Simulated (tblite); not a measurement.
# SiH2ClO2: energy and gradient calculation

System: SiH2ClO2, multiplicity 2.
Method: IPEA1-xTB, R-SCC, GBSA solvent thf (tblite 0.8.0).

The geometry comes from this level: PBE0-D4/def2-TZVP.

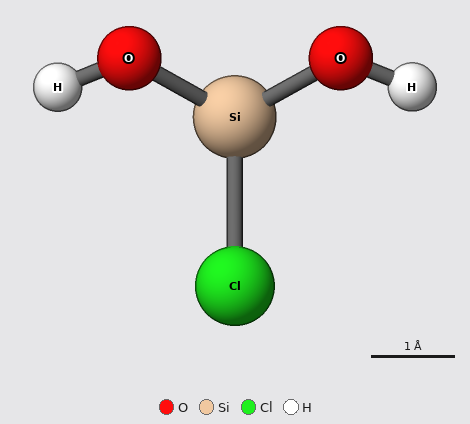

Fig. 1: The structure (ball-and-stick view, seen on its broad side).

## The input (xtb_job.py)
```python
"""IPEA1-xTB energy and gradient"""
import json
import numpy as np
from tblite.interface import Calculator
from tblite.interface import symbols_to_numbers

symbols = list(map(str, np.loadtxt("start.xyz", skiprows=2, usecols=0, dtype=str, ndmin=1)))
numbers = np.array(symbols_to_numbers(symbols))
positions = np.loadtxt("start.xyz", skiprows=2, usecols=(1, 2, 3), ndmin=2) / 0.5291772

tb = Calculator("IPEA1-xTB", numbers, positions, charge=0, uhf=1)
tb.add("gbsa-solvation", "thf")
wfn = tb.singlepoint()

print(f"Total energy: {wfn.get('energy') * 27.211386:.8f} eV")
eps = np.atleast_2d(wfn.get("orbital-energies")) * 27.211386
occ = np.atleast_2d(wfn.get("orbital-occupations"))
filled = occ.sum(axis=0) if eps.shape[0] == 1 else occ[0]
homo = np.nonzero(filled > 0.5)[0].max()
print("  MO   occupation   energy/eV")
for i in range(max(0, homo - 4), min(eps.shape[1], homo + 5)):
    print(f"{i + 1:4d} {filled[i]:10.4f} {eps[0, i]:12.4f}")
mu = wfn.get("dipole") * 2.541746
print(f"dipole: {np.linalg.norm(mu):.4f} D, components " + " ".join(f"{c:.4f}" for c in mu))
q = wfn.get("charges")
g = wfn.get("gradient")
print("atom     charge      dE/dx        dE/dy        dE/dz   (Eh/bohr)")
for i, s in enumerate(symbols):
    print(f"{s:<2}{i + 1:<3} {q[i]:9.4f} {g[i, 0]:12.7f} {g[i, 1]:12.7f} {g[i, 2]:12.7f}")
print(f"gradient norm {np.linalg.norm(g):.6f} Eh/bohr")
out = {k: np.asarray(wfn.get(k)).tolist() for k in ("energy", "gradient", "charges", "dipole", "orbital-energies", "orbital-occupations")}
out.update(symbols=symbols, positions=(positions * 0.529177210903).tolist())
json.dump(out, open("results.json", "w"))
```

## File start.xyz
```
6

O     -0.320700     1.391300    -0.390800
Si     0.131800    -0.176800    -0.408200
O      1.197500    -0.281000     0.823600
Cl    -1.498500    -1.425000    -0.089600
H     -1.028800     1.647400    -0.984600
H      1.518800    -1.155900     1.049500
```

Command:
```bash
python xtb_job.py
```

## The program's output
```
------------------------------------------------------------
  cycle        total energy    energy error   density error
------------------------------------------------------------
      1     -16.75390841034  -1.6841851E+01   5.8701802E-01
      2     -16.92648940002  -1.7258099E-01   3.2624289E-01
      3     -16.90223587252   2.4253527E-02   2.5316414E-01
      4     -17.05096313827  -1.4872727E-01   2.2975293E-02
      5     -17.05148645102  -5.2331276E-04   7.0100970E-03
      6     -17.05148973576  -3.2847336E-06   3.3832146E-03
      7     -17.05150870889  -1.8973135E-05   1.2082695E-03
      8     -17.05151180582  -3.0969250E-06   3.8899055E-04
      9     -17.05151252094  -7.1512629E-07   7.6979481E-05
     10     -17.05151253036  -9.4183008E-09   5.7792020E-05
     11     -17.05151254200  -1.1641649E-08   8.1487784E-06
------------------------------------------------------------

 total:                                   0.007 sec
Total energy: -463.99528966 eV
  MO   occupation   energy/eV
   9     2.0000     -14.0151
  10     2.0000     -13.4521
  11     2.0000     -12.9293
  12     2.0000     -12.8273
  13     1.0000      -9.5629
  14     0.0000      -4.7017
  15     0.0000      -4.3613
  16     0.0000      -2.9452
  17     0.0000      -2.4335
dipole: 2.0515 D, components 1.0881 -0.2629 -1.7192
atom     charge      dE/dx        dE/dy        dE/dz   (Eh/bohr)
O 1     -0.3234   -0.0032218    0.0542916    0.0204253
Si2      0.3243    0.0056048   -0.0357157   -0.0562008
O 3     -0.3233    0.0294289    0.0183355    0.0466116
Cl4     -0.1745   -0.0176515   -0.0098078    0.0084859
H 5      0.2485   -0.0056426   -0.0151392   -0.0084803
H 6      0.2485   -0.0085178   -0.0119645   -0.0108418
gradient norm 0.111183 Eh/bohr
```

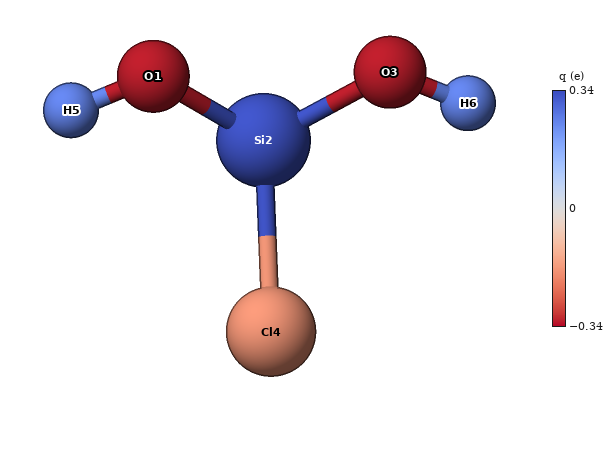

Fig. 2: Mulliken charges, as the colour of each atom (ball-and-stick view, seen at a tilt; atoms are numbered from 1 in the order of the input). By element: O −0.32, Si +0.32, Cl −0.17 and H +0.25 e.

## Key numbers

| quantity | value |
| --- | --- |
| outcome | converged |
| total energy | −17.051513 hartree |
| basis functions | 32 |
| largest force | 3.436 eV/Å |
| dipole moment | 2.05 D |
| hardware | 1 thread of Intel Xeon (Sapphire Rapids), 64 GiB of memory available, shared host |
| peak memory | 0.11 GiB |

Timing: the tblite run behind this (6 atoms in its input) needed 0.22 s (wall time) on one thread of Intel Xeon Platinum 8488C (Sapphire Rapids). The machine was shared with other jobs.
